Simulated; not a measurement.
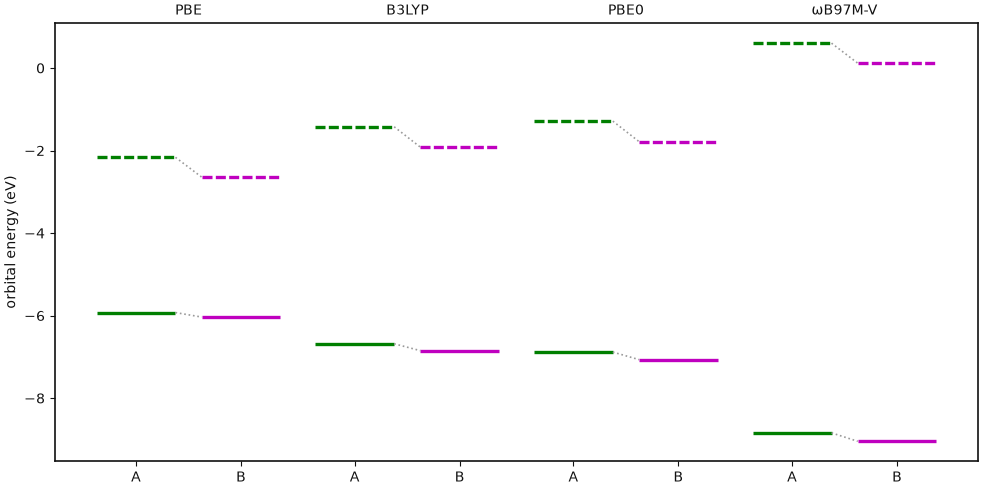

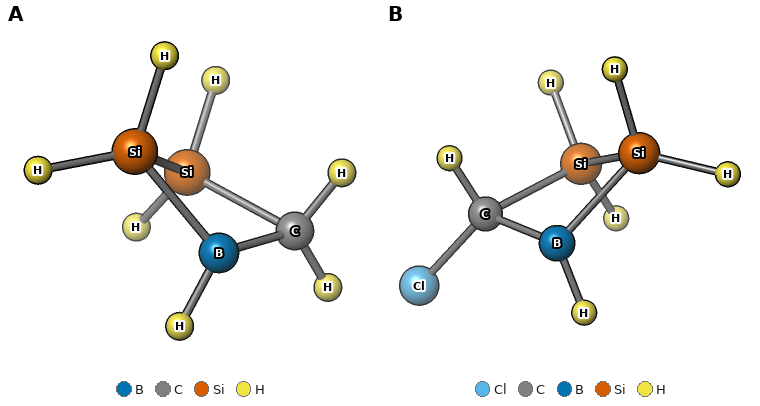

One change: A, CH₇BSi₂ (SMILES B1C[SiH2][SiH2]1), becomes B, CH₆BClSi₂ (SMILES Cl[C@H]1B[SiH2][SiH2]1). H on C is replaced by Cl. HOMO (solid) and LUMO (dashed) computed in def2-TZVPP at PBE0-D4/def2-TZVP geometries, both minima by their frequencies, gas phase. Empty levels above zero depend strongly on the basis.

Q: What does the change do to HOMO and LUMO?

A: PBE: the HOMO falls by 0.11 eV, the LUMO falls by 0.48 eV, and the separation goes from 3.76 to 3.39 eV. B3LYP: the HOMO falls by 0.17 eV, the LUMO falls by 0.49 eV, and the separation goes from 5.26 to 4.93 eV. PBE0: the HOMO falls by 0.18 eV, the LUMO falls by 0.50 eV, and the separation goes from 5.60 to 5.28 eV. ωB97M-V: the HOMO falls by 0.20 eV, the LUMO falls by 0.49 eV, and the separation goes from 9.44 to 9.16 eV.

Q: Do the functionals agree on the effect?

A: They agree on the direction for both levels; the HOMO shift lies between −0.20 and −0.11 eV and the LUMO shift between −0.50 and −0.48 eV, while the separations themselves differ by up to 5.8 eV between functionals.
